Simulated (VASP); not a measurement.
# How biaxial strain in the (110) plane changes Mo

Wanted: the elastic response of Mo to biaxial strain in the (110) plane, with a fit that predicts a row left out.

Main program and level: VASP 6.6.1; r2SCAN; plane waves and PAW (Mo_sv), in the first sound run; inputs show where later runs differ.

**1. The starting structure**

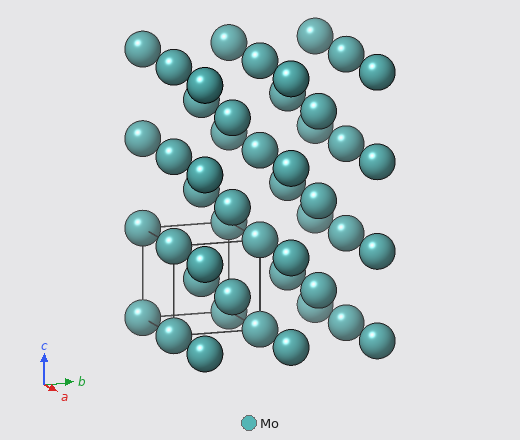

Start, viewed slightly off an axis; molybdenum teal. 2×2×3 cells are drawn. This picture shows the conventional cell, with its axes. Some periodic images of atoms are drawn too.

**2. Relax the crystal, r2SCAN**

The series starts from the cell that this level prefers, so that zero strain is near zero stress.

Level: r2SCAN; plane waves and PAW (Mo_sv).

The input, INCAR:

```
SYSTEM = Mo
PREC = Accurate
ENCUT = 450
EDIFF = 1E-07
NELM = 120
ISMEAR = 1
SIGMA = 0.15
LREAL = .FALSE.
ALGO = Normal
METAGGA = R2SCAN
LASPH = .TRUE.
NBANDS = 13
LORBIT = 11
LWAVE = .FALSE.
LCHARG = .FALSE.
KPAR = 8
IBRION = 2
NSW = 40
ISIF = 3
EDIFFG = -0.005
POTIM = 0.4
```

The input, POSCAR:

```
Mo
1.0
   -1.5750000000      1.5750000000      1.5750000000
    1.5750000000     -1.5750000000      1.5750000000
    1.5750000000      1.5750000000     -1.5750000000
Mo
1
Direct
    0.0000000000      0.0000000000      0.0000000000
```

The input, KPOINTS:

```
Automatic mesh
0
Gamma
26 26 26
0 0 0
```

Potentials, in the order of the species: Mo_sv (PBE family, release 64).

The run is started by

```sh
$ mpirun -np 8 vasp_std
```

Output:

```text
[banner, memory and clock lines left out]
running    8 mpi-ranks, on    1 nodes
[...]
|                                                                             |
|           W    W    AA    RRRRR   N    N  II  N    N   GGGG   !!!           |
|           W    W   A  A   R    R  NN   N  II  NN   N  G    G  !!!           |
|           W    W  A    A  R    R  N N  N  II  N N  N  G       !!!           |
|           W WW W  AAAAAA  RRRRR   N  N N  II  N  N N  G  GGG   !            |
|           WW  WW  A    A  R   R   N   NN  II  N   NN  G    G                |
|           W    W  A    A  R    R  N    N  II  N    N   GGGG   !!!           |
|                                                                             |
|     For optimal performance we recommend to set                             |
|       NCORE = 2 up to number-of-cores-per-socket                            |
|     NCORE specifies how many cores store one orbital (NPAR=cpu/NCORE).      |
|     This setting can greatly improve the performance of VASP for DFT.       |
[...]
DAV:   6    -0.260786801176E+02   -0.85495E-06   -0.29620E-07 13796   0.528E-03    0.401E-04
DAV:   7    -0.260786801403E+02   -0.22677E-07   -0.53583E-09  7083   0.939E-04
   2 F= -.26078680E+02 E0= -.26079063E+02  d E =0.851271E-03
 trial-energy change:    0.000851  1 .order    0.000829   -0.001463    0.003122
 step:   0.3129(harm=  0.3191)  dis= 0.00000  next Energy=   -26.079760 (dE=-0.228E-03)
[...]
N       E                     dE             d eps       ncg     rms          rms(c)
DAV:   1    -0.260928066497E+02   -0.14127E-01   -0.28752E-01 13421   0.722E+00    0.123E+00
DAV:   2    -0.260806620977E+02    0.12145E-01   -0.17077E-02 13351   0.169E+00    0.231E-01
DAV:   3    -0.260796317086E+02    0.10304E-02   -0.32569E-03 13896   0.709E-01    0.188E-01
DAV:   4    -0.260797542382E+02   -0.12253E-03   -0.51811E-05 13872   0.790E-02    0.138E-02
DAV:   5    -0.260797567856E+02   -0.25473E-05   -0.26225E-06 15086   0.197E-02    0.247E-03
DAV:   6    -0.260797563110E+02    0.47454E-06   -0.14841E-07 11031   0.405E-03    0.440E-04
DAV:   7    -0.260797563410E+02   -0.29977E-07   -0.71646E-09  6898   0.107E-03
   3 F= -.26079756E+02 E0= -.26080134E+02  d E =-.224930E-03
[...]
reached required accuracy - stopping structural energy minimisation
```

Wall time 52 s (8 MPI ranks of Intel Xeon 6975P-C (Granite Rapids), shared host); peak memory 1.5 GiB; 5.4 min of CPU time.

Lines that name or quote the potential files are left out of all logs, and their timing lines are given in words.

From OUTCAR (step 2):

```text
  Total        0.0009270      0.0009270      0.0009270      0.0000000      0.0000000      0.0000000
  in kB        0.0946497      0.0946497      0.0946497      0.0000000      0.0000000      0.0000000
  external PRESSURE =       0.0946497 kB  Pullay stress =       0.0000000 kB

 POSITION                                       TOTAL-FORCE (eV/Angst)
 -----------------------------------------------------------------------------------
      0.00000      0.00000     -0.00000        -0.000000      0.000000      0.000000
 -----------------------------------------------------------------------------------
    total drift:                                0.000000     -0.000000      0.000000

  FREE ENERGIE OF THE ION-ELECTRON SYSTEM (eV)
  ---------------------------------------------------
  free  energy   TOTEN  =       -26.0797563410 eV

  energy  without entropy=      -26.0808903493  energy(sigma->0) =      -26.08013434

 reached required accuracy - stopping structural energy minimisation

[... 3 further parts left out ...]
[key lines of the parts left out:]
E-fermi :  12.4758
```

Read from the output:

```
energy(sigma→0) of the program : -26.0801 eV
stress, compression positive   : 0.01 along [110], 0.01 across it (mean), GPa
volume                         : 15.692 Å³
ionic steps                    : 3
```

**3. Strain along the normal, r2SCAN**

One member in full: the plane is strained by 0.5 %, and the strain along the normal is moved by secant steps until the normal stress is under 0.012 GPa or five steps are spent; the atoms relax at each step.

This step took 3 runs, each at a new trial strain with the atoms of the one before; the last is shown.

Level: r2SCAN; plane waves and PAW (Mo_sv).

Changes to INCAR since step 2:

```diff
@@ -15,7 +15,7 @@
 LCHARG = .FALSE.
-KPAR = 8
-IBRION = 2
-NSW = 40
-ISIF = 3
-EDIFFG = -0.005
-POTIM = 0.4
+KPAR = 2
+IBRION = 1
+NSW = 25
+ISIF = 2
+EDIFFG = -0.004
+POTIM = 0.3
```

The input, POSCAR:

```
Mo
1.0
   -1.5850239660      1.5850239660      1.5850239660
    1.5850239660     -1.5850239660      1.5850239660
    1.5705833730      1.5705833730     -1.5850239660
Mo
1
Direct
    0.0000000000      0.0000000000      0.0000000000
```

KPOINTS is that of step 2.

The run is started by

```sh
$ mpirun -np 2 vasp_std
```

Output:

```text
[banner, memory and clock lines left out]
running    2 mpi-ranks, on    1 nodes
[...]
[... a notice as in an earlier step ...]

 LDA part: xc-table for (None), standard interpolation
 POSCAR, INCAR and KPOINTS ok, starting setup
[...]
entering main loop
       N       E                     dE             d eps       ncg     rms          rms(c)
DAV:   1     0.650169175833E+02    0.65017E+02   -0.76202E+03 65155   0.102E+03
DAV:   2    -0.313570403385E+02   -0.96374E+02   -0.92824E+02 74151   0.299E+02
DAV:   3    -0.324124345678E+02   -0.10554E+01   -0.10532E+01 71671   0.315E+01
DAV:   4    -0.324149116881E+02   -0.24771E-02   -0.24771E-02 72741   0.185E+00
[...]
DAV:  11    -0.260788292035E+02    0.24577E-04   -0.24968E-05 68011   0.590E-02    0.652E-03
DAV:  12    -0.260788296611E+02   -0.45760E-06   -0.14511E-07 66508   0.429E-03    0.381E-03
DAV:  13    -0.260788297423E+02   -0.81226E-07   -0.37044E-08 37083   0.246E-03
   1 F= -.26078830E+02 E0= -.26079184E+02  d E =-.260788E+02
 BRION: g(F)=  0.113E-61 g(S)=  0.000E+00
 reached required accuracy - stopping structural energy minimisation
```

It took 6 min on 2 MPI ranks; peak memory 0.93 GiB; 9.6 min of CPU time.

From OUTCAR (step 3):

```text
  Total       -0.1003670     -0.1003670     -0.2561725      0.1003467      0.0000000      0.0000000
  in kB      -10.1884647    -10.1884647    -26.0046184     10.1864082      0.0000000      0.0000000
  external PRESSURE =     -15.4605159 kB  Pullay stress =       0.0000000 kB

 POSITION                                       TOTAL-FORCE (eV/Angst)
 -----------------------------------------------------------------------------------
      0.00000      0.00000      0.00000        -0.000000      0.000000      0.000000
 -----------------------------------------------------------------------------------
    total drift:                                0.000000     -0.000000      0.000000

  FREE ENERGIE OF THE ION-ELECTRON SYSTEM (eV)
  ---------------------------------------------------
  free  energy   TOTEN  =       -26.0788297423 eV

  energy  without entropy=      -26.0798914886  energy(sigma->0) =      -26.07918366

[... 1 part as in an earlier step ...]

[... 3 further parts left out ...]
[key lines of the parts left out:]
E-fermi :  12.3835
```

Read from the output:

| Property | Result |
| --- | --- |
| energy(sigma→0) of the program | -26.0792 eV |
| stress, compression positive | 0.00 along [110], -2.32 across it (mean), GPa |
| ionic steps | 1 |

**4. The whole series**

The other members went through these steps as far as the tables show, with the same cutoff and, step by step, the same mesh; 27 runs are not shown. The session took 5.5 core hours (wall time by ranks) on a shared machine.

```csv
in-plane strain (%),strain along the normal (%),"in-plane stress, tension positive (GPa)",energy above the unstrained row (meV/atom)
-2.000,1.765,-10.282,20.481
-1.500,1.307,?,?
-1.000,0.856,-5.007,5.220
-0.500,0.424,-2.472,1.366
0,0.005,-0.014,0.000
0.500,-0.416,2.319,1.045
1.000,-0.846,4.498,4.354
1.500,-1.282,6.531,9.741
2.000,-1.721,8.424,17.047
```

**5. A fit to the known rows**

A least-squares parabola through the 8 rows shown, with e the strain in %: stress = − 0.2269 e² + 4.698 e − 0.01963 (GPa), r.m.s. residual 0.042 GPa.

At e = -1.5 this predicts -7.578 GPa.

**6. Prediction against calculation**

The calculation gives -7.591 GPa, so the prediction is 0.013 GPa too high, within twice the residual of the fit.

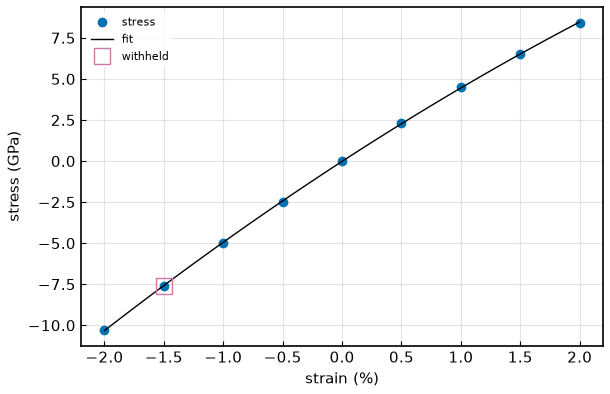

The rows, the fit and the withheld row.

Slopes at zero strain, from cubics through all rows: strain ratio -0.845, stress over strain 477 GPa.

**7. Summary of results**

| Item | Value |
| --- | --- |
| error of the predicted stress | 0.013 GPa |
| ratio of normal to in-plane strain | -0.845 |
| biaxial modulus | 477 GPa |

In words: As a check, the curvature of the energy gives 490 GPa for the same modulus (energy per volume = M × strain²), 3 % from the slope of the stress. The energy also has a linear term worth 0.15 GPa that the stress column lacks, a mark of the finite basis or of the smearing. These are static values: temperature and zero-point motion are left out. In a metal the slopes also depend on mesh and smearing, which were held through the series.

[Lines on the potential files, build, host, timing and source positions are cut from VASP's logs without a mark.]

[Logs are printed without paths, hosts, clocks, repeated set-up lines and the standing remarks that a program may print on its own settings, such as how far it seeks lower states.]

[Hosts, paths, dates, database ids (printed as entryN), source tags and the programs' standing remarks are cut or masked in the printed files.]

[In band tables of VASP the shares of atoms and orbitals are scaled to a sum of 1 inside the atoms' spheres.]
